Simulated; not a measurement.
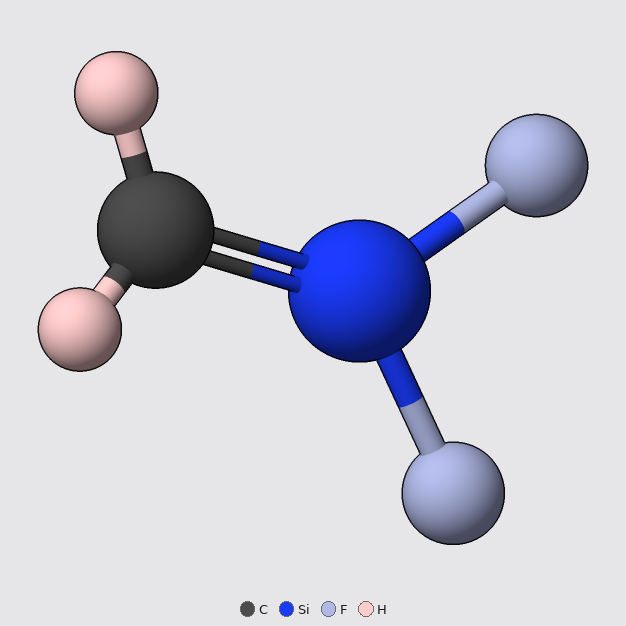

Geometry: atoms displaced at random (about 0.07 Å) from a stationary point of GFN2-xTB. Method: RKS PBE0-D4/def2-TZVPP.

Computed properties:

The species is CH₂F₂Si (`C=[Si](F)F`).
- dipole moment: 1.07 D
- HOMO energy (Kohn–Sham orbital): −7.01 eV
- LUMO energy (Kohn–Sham orbital): −1.38 eV
- HOMO–LUMO gap: 5.63 eV

The PBE0-D4/def2-TZVPP run behind this (6 atoms in its input) took 1.3 s of wall time on 4 threads (processor not recorded). The program was a development build.
